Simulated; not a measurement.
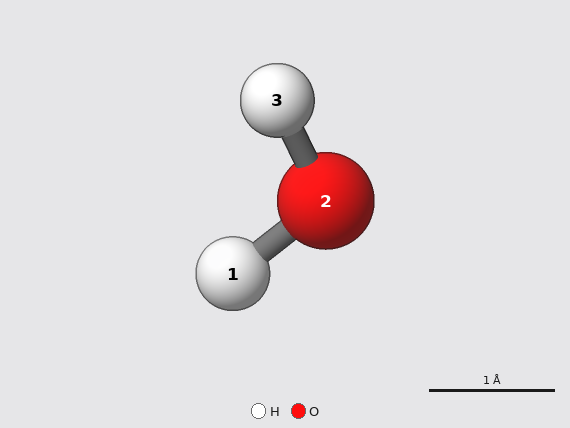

The view is orthographic, and the bar gives the scale. Computed geometry: PBE0-D4/def2-TZVP optimisation.

Write Cartesian coordinates in Å in the frame of the picture: x to the right, y up, z towards the viewer, origin at the mean of the atomic positions.

```xyz
3
H2O
H   -0.37  -0.66  -0.23
O    0.38  -0.07  -0.06
H   -0.01   0.73   0.29
```

Timing: the PBE0-D4/def2-TZVP relaxation behind this (3 atoms in its input) took 0.74 s (wall time) on 4 threads of AMD EPYC 7R13. The host was shared, and the program was a development build.
